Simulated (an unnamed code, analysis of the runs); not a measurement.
# Scatterers in a linear Pt chain, part 4 of 5

Aim: how strongly do single defects scatter electrons in this chain?

unnamed code; DFT PBEsol, plane waves, PAW; relaxation of a chain's period (the session's first sound run).

So far, transmission at the energy nearest the Fermi level, one spin: step 5 (transmission, 13 atoms) 1.72.

## (8) The open system, 13 atoms

This step: DFT PBEsol, plane waves, PAW; transmission of a junction in a chain (unnamed code).

The transmission is computed for this geometry in the same way.

File input.yaml:

```yaml
crystal:
  lattice:
    - [7.5, 0.0, 0.0]
    - [0.0, 7.5, 0.0]
    - [0.0, 0.0, 29.8937164377]
  atoms:
    - { symbol: Pt, position: [0.5, 0.5, 0.0] }
    - { symbol: Pt, position: [0.5, 0.5, 0.077664164] }
    - { symbol: Pt, position: [0.5, 0.5, 0.155328328] }
    - { symbol: Pt, position: [0.5, 0.5, 0.232992492] }
    - { symbol: Pt, position: [0.5, 0.5, 0.3090991732] }
    - { symbol: Pt, position: [0.5, 0.5, 0.3877504809] }
    - { symbol: Ge, position: [0.5, 0.5, 0.461167918] }
    - { symbol: Pt, position: [0.5, 0.5, 0.5345853551] }
    - { symbol: Pt, position: [0.5, 0.5, 0.6132366628] }
    - { symbol: Pt, position: [0.5, 0.5, 0.689343344] }
    - { symbol: Pt, position: [0.5, 0.5, 0.767007508] }
    - { symbol: Pt, position: [0.5, 0.5, 0.844671672] }
    - { symbol: Pt, position: [0.5, 0.5, 0.922335836] }
kpoints:
  mp_grid: { grid: [1, 1, 5] }
scf:
  occupations: { method: fermi_dirac, width: 0.05 }
hamiltonian:
  xc: pbesol
output:
  transmission:
    e_range: [-2, 2]
    de: 0.035
    kmesh: [1, 1]
    reduced_basis: true
    leads: [[12, 0]]
  dos: { projected: true, e_range: [-4, 3] }
  write_potential: true
  write_density: true
  volumetric_format: npy
```

Launch:

```bash
$ dft run input.yaml --threads 4 --pin off --max-ram 8192MiB --backend cpu --events-out ev --progress --plain --runs-dir out
```

Numbers of over 12 decimals in the logs are rounded to 6 here.

What it wrote:

```text
[...]
Crystal: 13 atoms, lattice volume = 1681.522 Å³
Basis set: ecut = 420 eV, 32891 PW (Γ)
Bands: 138, of which v1, the nominal top of the filled ones, is band 115 counted from 1 (114 counted from 0)
Symmetry: 16 space group operations
[...]
k-points: 3 of 5
[...]
SCF iter   1: F=—  HF=-152821.816734 eV  |F-HF|=—  |Δ(HF+E_count)|=         —  Δρ=8.77e-3  dr2=1.76e0  ethr=1.77e-3  ⟨swp⟩=6.0  Hψ=1553  notcnv=0  defer=3
[...]
SCF iter  11: F=-152821.743110 eV  HF=-152821.743110 eV  |F-HF|=1.04e-8  |Δ(HF+E_count)|=   7.63e-8  Δρ=8.37e-7  dr2=3.10e-8  ethr=4.35e-11  ⟨swp⟩=9.7  Hψ=1147  notcnv=0
SCF 1 converged in 11 iterations: F = -152821.743110 eV  dr2 = 3.10e-8
[...]
transmission: 37 of 222 steps passed
transmission: 74 of 222 steps passed
[...]
transmission: 222 of 222 steps passed
[...]
SCF converged after 11 iterations
Free energy (F): -152821.743110 eV
[...]
Internal energy: -152821.616167 eV  (E = F + TS)
E sigma→0 (E₀):  -152821.679639 eV
Entropy (-TS):   -0.126943 eV (-9.765 meV/atom)
Fermi energy:    -2.765087 eV
[...]
--- Band table (eV) ---
  k-point 0: bands = [... 111 lower, -3.0537, -2.8774, -2.8613, -2.8613, -2.7682, -2.6124, -2.6078, -2.6078, ... 19 higher]
  k-point 1: bands = [... 111 lower, -3.1562, -2.9760, -2.9760, -2.8400, -2.6781, -2.5750, -2.5033, -2.5033, ... 19 higher]
  k-point 2: bands = [... 111 lower, -3.2149, -3.1317, -3.1317, -2.8389, -2.6351, -2.4460, -2.3737, -2.3737, ... 19 higher]
--- Transmission ---
  basis      : 497 plane waves across, 37 finite elements along
  points     : 1, standing for a mesh of 1 x 1
[...]
filled         : 76.2 meV under the level at which it is neutral
    channels       : 4.000000e0 a spin
[...]
junction   : crystal 0 to crystal 0, -0.46 to 27.11 Å
    transmission   : 2.019947e0 a spin
[...]
conductance    : 2.7866e14 S/m² at 300 K (2.7871e14 on every other energy)
[...]
resistance     : 1.7736e-3 Ω µm² beyond half of each lead's own
```

The job ended after 47 s (4 threads of Arm Neoverse V2, shared host; peak memory 3.1 GiB; 2.9 min of CPU time).

Numbers from this step:

* energy at zero smearing: -152821.6796 eV
* transmission at the energy nearest the Fermi level, one spin: 2.020
* step of the lead's Hamiltonian: 95.7 meV
* conductance of the junction: 2.023 G₀

The transmission, one spin by energy, zero at the Fermi level:

```
energy (eV)  transmission, one spin
    -2.0000                    1.92
    -1.7550                    1.85
    -1.5100                    1.78
    -1.2650                    1.71
    -0.9850                    1.68
    -0.7400                    1.68
    -0.4950                    2.13
    -0.2500                    1.89
    -0.0050                    2.02
     0.1700                    2.11
     0.2400                    2.08
     0.4850                    1.63
     0.7650                    1.09
     1.0100                   0.843
     1.2550                   0.789
     1.5000                   0.771
     1.7450                   0.754
```

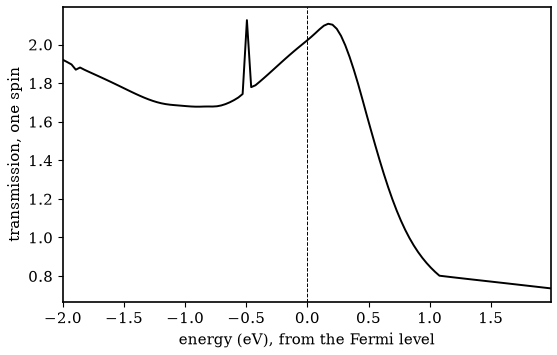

Transmission, one spin against energy.

The open channels of the lead, one spin by energy, zero at the Fermi level:

```
energy (eV)  open channels of the lead, one spin
    -2.0000                                    3
    -1.7550                                    4
    -1.5100                                    6
    -1.2650                                    6
    -0.9850                                    6
    -0.7400                                    6
    -0.4950                                    6
    -0.2500                                    4
    -0.0050                                    4
     0.2400                                    4
     0.4850                                    3
     0.7650                                    3
     1.0100                                    3
     1.2550                                    1
     1.5000                                    1
     1.7450                                    1
```

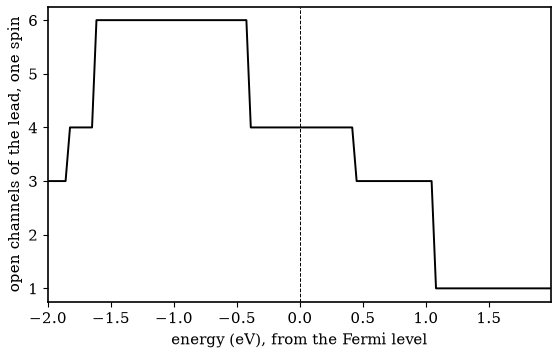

Open channels of the lead, one spin, plotted against energy.

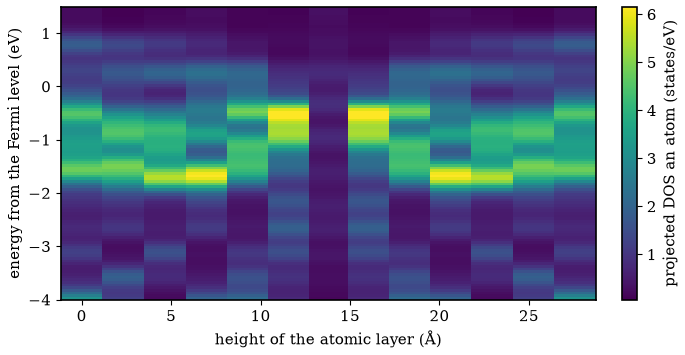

Projected DOS an atom over height of the atomic layer and energy from the Fermi level. Layers: Pt Pt Pt Pt Pt Pt Ge Pt Pt Pt Pt Pt Pt (hydrogen named only where alone); broadened by a Gaussian of 0.15 eV, since few k-points sample the long cell.

The conductance is 2.02 G₀, with 4 channels a spin open in the lead. The lead's Hamiltonian steps by 95.7 meV, which the program calls too much for a lead. The largest term of the program's error estimate is 5 %.

## (9) Conductance and thermopower from T(E), 13 atoms

This step: Landauer integrals over the computed T(E), interpolated linearly between its energies (analysis of the runs above).

Numbers from this step:

```
conductance at 300 K, interpolated from T(E) : 2.023 G₀
thermopower at 300 K                         : -1.931 μV/K
Lorenz number over L0                        : 0.9992
```

T(E) held rigid; rough near sharp steps of T(E). Conductance at 300 K against shift of the leads' level:

```
shift of the leads' level (eV)  conductance at 300 K (G₀)
                          -1.6                       1.80
                          -1.4                       1.74
                          -1.2                       1.70
                          -1.0                       1.68
                          -0.8                       1.68
                          -0.6                       1.72
                          -0.4                       1.82
                          -0.2                       1.91
                           0.0                       2.02
                           0.2                       2.09
                           0.4                       1.82
                           0.6                       1.38
                           0.8                       1.04
                           1.0                      0.853
                           1.2                      0.793
                           1.4                      0.778
                           1.6                      0.764
```

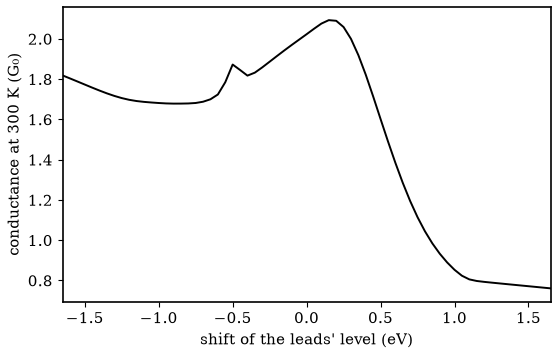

Conductance at 300 K, plotted against shift of the leads' level.

T(E) held rigid; rough near sharp steps of T(E). Thermopower at 300 K against shift of the leads' level:

```
shift of the leads' level (eV)  thermopower at 300 K (μV/K)
                         -1.50                         1.26
                         -1.25                        0.829
                         -1.00                        0.203
                         -0.75                       -0.376
                         -0.50                        -2.70
                         -0.25                        -2.19
                          0.00                        -1.93
                          0.25                         3.20
                          0.50                         10.2
                          0.75                         9.88
                          1.00                         5.68
                          1.25                        0.689
                          1.50                        0.675
```

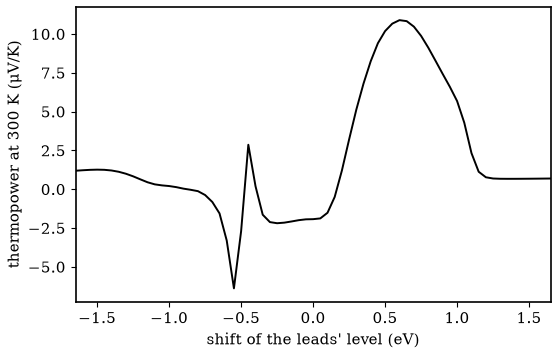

Thermopower at 300 K against shift of the leads' level.

The two levels move by half the bias each and T(E) is held rigid. Table of current from the zero-bias T(E) by bias:

```
bias (V)  current from the zero-bias T(E) (μA)
   0.000                                     0
   0.100                                  15.7
   0.200                                  31.4
   0.300                                  47.0
   0.400                                  62.6
   0.500                                  78.0
   0.600                                  93.1
   0.700                                   108
   0.800                                   122
   0.900                                   136
   1.000                                   150
   1.100                                   163
   1.200                                   175
   1.300                                   187
   1.400                                   198
   1.500                                   209
   1.600                                   220
   1.700                                   230
   1.800                                   241
   1.900                                   251
   2.000                                   261
```

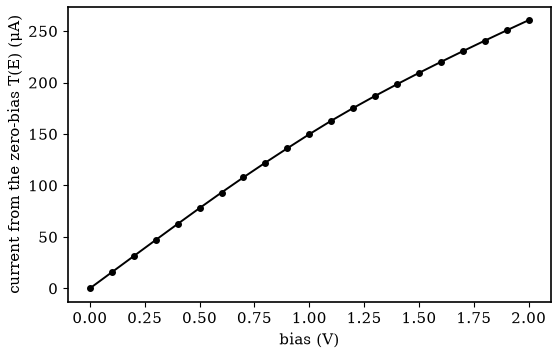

Current from the zero-bias T(E), plotted against bias.

The thermopower is -1.93 μV/K. The Lorenz ratio is 1.00, where the Wiedemann-Franz law gives 1. Moving the level by up to 0.1 eV either way gives -2.0 to -1.5 μV/K.

## (10) Relaxing the junction, 14 atoms

This step: DFT PBEsol, plane waves, PAW; relaxation of a junction in a chain, ends held (unnamed code).

System of this step: linear Pt chain, Li placed at the side, bridge site. The cell holds 14 atoms: 13 Pt and 1 Li. Cell: a = 7.500 Å, b = 7.500 Å, c = 30.182 Å, α = 90.0°, β = 90.0°, γ = 90.0°. Regions: held atoms, 8 atoms (8 Pt); free atoms, 6 atoms (5 Pt and 1 Li). Vacuum lies along a and b. The structure's axis is c.

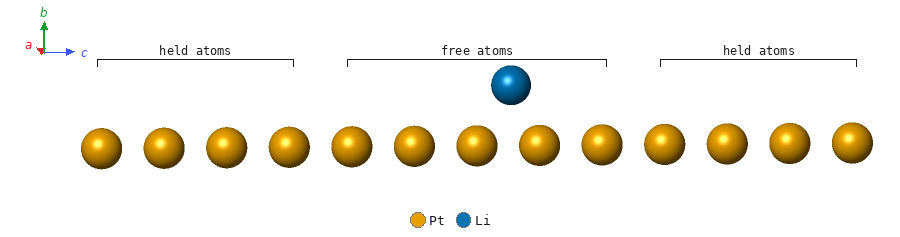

The cell of this step (platinum orange, lithium blue).

6 atoms at the defect are free to relax, while 8 stay where the perfect chain has them, so that the ends still repeat as a lead.

File input.yaml:

```yaml
crystal:
  lattice:
    - [7.5, 0.0, 0.0]
    - [0.0, 7.5, 0.0]
    - [0.0, 0.0, 30.1817164377]
  atoms:
    - { symbol: Pt, position: [0.5, 0.5, 0.0] }
    - { symbol: Pt, position: [0.5, 0.5, 0.076923077] }
    - { symbol: Pt, position: [0.5, 0.5, 0.153846154] }
    - { symbol: Pt, position: [0.5, 0.5, 0.230769231] }
    - { symbol: Pt, position: [0.5, 0.5, 0.307692308] }
    - { symbol: Pt, position: [0.5, 0.5, 0.384615385] }
    - { symbol: Pt, position: [0.5, 0.5, 0.461538462] }
    - { symbol: Pt, position: [0.5, 0.5, 0.538461538] }
    - { symbol: Pt, position: [0.5, 0.5, 0.615384615] }
    - { symbol: Pt, position: [0.5, 0.5, 0.692307692] }
    - { symbol: Pt, position: [0.5, 0.5, 0.769230769] }
    - { symbol: Pt, position: [0.5, 0.5, 0.846153846] }
    - { symbol: Pt, position: [0.5, 0.5, 0.923076923] }
    - { symbol: Li, position: [0.5, 0.796886888, 0.503444627] }
kpoints:
  mp_grid: { grid: [1, 1, 2] }
scf:
  occupations: { method: fermi_dirac, width: 0.05 }
hamiltonian:
  xc: pbesol
relax:
  constraints: [{ sites: [0, 1, 2, 3, 9, 10, 11, 12] }]
  f_tol: 0.03
  max_steps: 40
```

What it wrote:

```text
[...]
Crystal: 14 atoms, lattice volume = 1697.722 Å³
Basis set: ecut = 420 eV, 33221 PW (Γ), exchange–correlation on 108×108×432 points (8 copies of the dense FFT grid, shifted against one another)
Bands: 143, of which v1, the nominal top of the filled ones, is band 119 counted from 1 (118 counted from 0)
Symmetry: 2 space group operations
[...]
k-points: 2
[...]
SCF iter   1: F=—  HF=-161154.520420 eV  |F-HF|=—  |Δ(HF+E_count)|=         —  Δρ=7.66e-3  dr2=5.40e0  ethr=1.77e-3  ⟨swp⟩=6.0  Hψ=1038  notcnv=0  defer=7
[...]
SCF iter   7: F=-161154.381124 eV  HF=-161154.381131 eV  |F-HF|=7.45e-6  |Δ(HF+E_count)|=   7.42e-6  Δρ=1.62e-5  dr2=1.06e-5  ethr=9.49e-9  ⟨swp⟩=4.0  Hψ=880  notcnv=0
SCF 1 converged in 7 iterations: F = -161154.381124 eV  dr2 = 1.06e-5
[...]
relax step   1: F+E_penalty+E_count = -161154.38112375 eV  Δ(F+E_penalty+E_count) = +0.000e0 eV  max|allowed force component| = 3.723e-1 eV/Å  Δτ_max = 0.0000 Å  (7 SCF iters, dr2 threshold 2.25e-5 eV, accepted)
[...]
SCF iter   7: F=-161154.415927 eV  HF=-161154.415928 eV  |F-HF|=1.02e-6  |Δ(HF+E_count)|=   1.19e-6  Δρ=6.90e-6  dr2=1.60e-6  ethr=3.66e-9  ⟨swp⟩=4.0  Hψ=866  notcnv=0
SCF 2 converged in 7 iterations: F = -161154.415927 eV  dr2 = 1.60e-6
relax step   2: F+E_penalty+E_count = -161154.41592724 eV  Δ(F+E_penalty+E_count) = -3.480e-2 eV  max|allowed force component| = 1.653e-1 eV/Å  Δτ_max = 0.0876 Å  (7 SCF iters, dr2 threshold 8.66e-6 eV, accepted)
[...]
SCF iter   1: F=—  HF=-161154.702516 eV  |F-HF|=—  |Δ(HF+E_count)|=         —  Δρ=6.49e-3  dr2=8.10e-1  ethr=2.99e-4  ⟨swp⟩=1.0  Hψ=1122  notcnv=0  defer=15
eigensolver tolerance schedule calibrated: the retry pair's looser diagonalisation under-reported the residual by θ = 0.12 (0.12/decade); ethr = c·dr2/N_el runs at the constant in force after the calibration composes with the one it found (an armed cap, an earlier calibration), c = 6.7e-2
[...]
SCF iter   2: F=—  HF=-161154.680785 eV  |F-HF|=—  |Δ(HF+E_count)|=   2.17e-2  Δρ=3.97e-3  dr2=4.86e-1  ethr=2.30e-4  ⟨swp⟩=3.0  Hψ=515  notcnv=0  defer=15
[...]
SCF iter   8: F=-161154.546043 eV  HF=-161154.546043 eV  |F-HF|=4.83e-7  |Δ(HF+E_count)|=   4.12e-7  Δρ=4.18e-6  dr2=5.70e-7  ethr=4.85e-10  ⟨swp⟩=4.0  Hψ=884  notcnv=0
SCF 3 converged in 8 iterations: F = -161154.546043 eV  dr2 = 5.70e-7
[...]
relax step   3: F+E_penalty+E_count = -161154.54604257 eV  Δ(F+E_penalty+E_count) = -1.301e-1 eV  max|allowed force component| = 6.894e-1 eV/Å  Δτ_max = 0.1905 Å  (8 SCF iters, dr2 threshold 1.71e-6 eV, accepted)
[... from here on, the SCF cycles and remarks between the steps are left out ...]
relax step   4: F+E_penalty+E_count = -161154.72645601 eV  Δ(F+E_penalty+E_count) = -1.804e-1 eV  max|allowed force component| = 7.823e-1 eV/Å  Δτ_max = 0.2000 Å  (7 SCF iters, dr2 threshold 9.37e-5 eV, accepted)
relax step   5: F+E_penalty+E_count = -161154.80850825 eV  Δ(F+E_penalty+E_count) = -8.205e-2 eV  max|allowed force component| = 2.161e-1 eV/Å  Δτ_max = 0.1950 Å  (7 SCF iters, dr2 threshold 1.00e-4 eV, accepted)
relax step   6: F+E_penalty+E_count = -161154.84536075 eV  Δ(F+E_penalty+E_count) = -3.685e-2 eV  max|allowed force component| = 2.942e-1 eV/Å  Δτ_max = 0.1957 Å  (9 SCF iters, dr2 threshold 3.57e-6 eV, accepted)
relax step   7: F+E_penalty+E_count = -161154.88207027 eV  Δ(F+E_penalty+E_count) = -3.671e-2 eV  max|allowed force component| = 1.971e-1 eV/Å  Δτ_max = 0.1948 Å  (9 SCF iters, dr2 threshold 6.61e-6 eV, accepted)
relax step   8: F+E_penalty+E_count = -161154.89868730 eV  Δ(F+E_penalty+E_count) = -1.662e-2 eV  max|allowed force component| = 9.006e-2 eV/Å  Δτ_max = 0.1090 Å  (8 SCF iters, dr2 threshold 1.74e-5 eV, accepted)
relax step   9: F+E_penalty+E_count = -161154.90140278 eV  Δ(F+E_penalty+E_count) = -2.715e-3 eV  max|allowed force component| = 5.173e-2 eV/Å  Δτ_max = 0.1012 Å  (9 SCF iters, dr2 threshold 1.69e-6 eV, accepted)
relax step  10: F+E_penalty+E_count = -161154.90240240 eV  Δ(F+E_penalty+E_count) = -9.996e-4 eV  max|allowed force component| = 3.500e-2 eV/Å  Δτ_max = 0.0438 Å  (9 SCF iters, accepted)
SCF iter   1: F=—  HF=-161154.904556 eV  |F-HF|=—  |Δ(HF+E_count)|=         —  Δρ=4.62e-4  dr2=2.02e-3  ethr=5.62e-6  ⟨swp⟩=3.0  Hψ=688  notcnv=0  defer=19
[...]
SCF iter   8: F=-161154.902760 eV  HF=-161154.902760 eV  |F-HF|=5.96e-8  |Δ(HF+E_count)|=   9.49e-9  Δρ=9.64e-7  dr2=6.82e-8  ethr=4.22e-11  ⟨swp⟩=4.0  Hψ=822  notcnv=0
SCF 11 converged in 8 iterations: F = -161154.902760 eV  dr2 = 6.82e-8
relax step  11: F+E_penalty+E_count = -161154.90275968 eV  Δ(F+E_penalty+E_count) = -3.573e-4 eV  max|allowed force component| = 1.090e-2 eV/Å  Δτ_max = 0.0143 Å  (8 SCF iters, accepted)
SCF converged after 8 iterations
Free energy (F): -161154.902760 eV
[...]
Internal energy: -161154.721398 eV  (E = F + TS)
E sigma→0 (E₀):  -161154.812079 eV
Entropy (-TS):   -0.181362 eV (-12.954 meV/atom)
Fermi energy:    -2.560419 eV
[...]
--- Forces (eV/Å), atoms counted from 1 ---
  atom   1  Pt     0.00000000    -0.11646895     0.12984711
  atom   2  Pt     0.00000000    -0.04981372     0.20196727
  atom   3  Pt     0.00000000    -0.13188424     0.03198273
  atom   4  Pt     0.00000000     0.24525523     0.93881400
  atom   5  Pt     0.00000000    -0.00784735    -0.00446985
  atom   6  Pt     0.00000000     0.01089987     0.00520843
  atom   7  Pt     0.00000000    -0.00359536     0.00971684
  atom   8  Pt     0.00000000    -0.00299055    -0.00296912
  atom   9  Pt     0.00000000     0.00252644    -0.00205380
  atom  10  Pt     0.00000000    -0.24128407    -0.98645533
  atom  11  Pt     0.00000000     0.15790817     0.04829559
  atom  12  Pt     0.00000000     0.01390657    -0.20572898
  atom  13  Pt     0.00000000     0.11985526    -0.16330054
  atom  14  Li     0.00000000     0.00359284    -0.00084599
  max |Σ_I F_I| component: 6.01e-5 eV/Å
--- Relaxed structure (11 steps of the walk, 11 accepted, 0 SCFs on fresh bases) ---
  F+E_penalty+E_count = -161154.90275968 eV   max|allowed force component| = 1.090e-2 eV/Å
  atoms:
    - { symbol: Pt, position: [0.5, 0.5, 0.0] }
    - { symbol: Pt, position: [0.5, 0.5, 0.076923] }
    - { symbol: Pt, position: [0.5, 0.5, 0.153846] }
    - { symbol: Pt, position: [0.5, 0.5, 0.230769] }
    - { symbol: Pt, position: [0.5, 0.400826, 0.306601] }
    - { symbol: Pt, position: [0.5, 0.528557, 0.380096] }
    - { symbol: Pt, position: [0.5, 0.446777, 0.457270] }
    - { symbol: Pt, position: [0.5, 0.476672, 0.538163] }
    - { symbol: Pt, position: [0.5, 0.578154, 0.614673] }
    - { symbol: Pt, position: [0.5, 0.5, 0.692308] }
    - { symbol: Pt, position: [0.5, 0.5, 0.769230769] }
    - { symbol: Pt, position: [0.5, 0.5, 0.846154] }
    - { symbol: Pt, position: [0.5, 0.5, 0.923076923] }
    - { symbol: Li, position: [0.5, 0.747440, 0.491187] }
```

It took 65 s on 4 threads; peak memory 2.4 GiB; 4.2 min of CPU time.

The steps of the relaxation:

```
step  energy less that of the first step (eV)  largest force component (eV/Å)
   1                                   0.0000                          0.3723
   2                                  -0.0348                          0.1653
   3                                  -0.1649                          0.6894
   4                                  -0.3453                          0.7823
   5                                  -0.4274                          0.2161
   6                                  -0.4642                          0.2942
   7                                  -0.5009                          0.1971
   8                                  -0.5176                          0.0901
   9                                  -0.5203                          0.0517
  10                                  -0.5213                          0.0350
  11                                  -0.5216                          0.0109
```

Forces are held to the 2 operations that the run works with; a distortion that breaks them can't arise in this run.

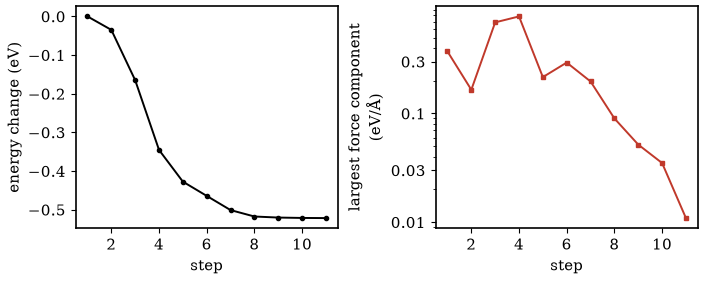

Energy and largest force along the relaxation.

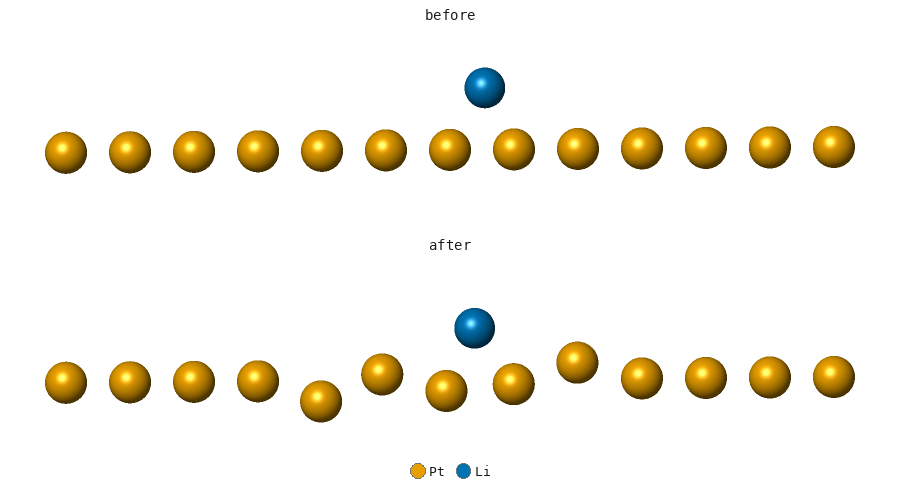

Before and after, at one scale.

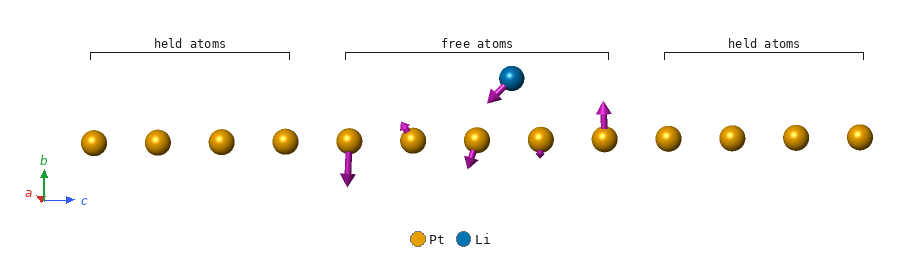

Displacements in the relaxation, exaggerated; the longest in the cell stands for 0.74 Å.

The atoms that moved most (Å):

```
atom     dx      dy      dz  length
 Pt5  0.000  -0.744  -0.033   0.745
 Pt9  0.000   0.586  -0.021   0.587
Li14  0.000  -0.371  -0.370   0.524
 Pt7  0.000  -0.399  -0.129   0.419
 Pt6  0.000   0.214  -0.136   0.254
 Pt8  0.000  -0.175  -0.009   0.175
```

Numbers from this step:

- energy at zero smearing: -161154.8121 eV

The largest force component on a free atom ends at 0.011 eV/Å, under the limit of 0.03. Li ends nearest to Pt at 2.48 Å and Pt at 2.48 Å. 2 atoms of the wire itself, hydrogen apart, moved by over 0.45 Å, up to 0.74 Å.

[end of part 4 of 5]

[Logs are printed without paths, hosts, clocks, repeated set-up lines and the standing remarks that a program may print on its own settings, such as how far it seeks lower states.]

[Hosts, paths, dates, database ids (printed as entryN), source tags and the programs' standing remarks are cut or masked in the printed files.]
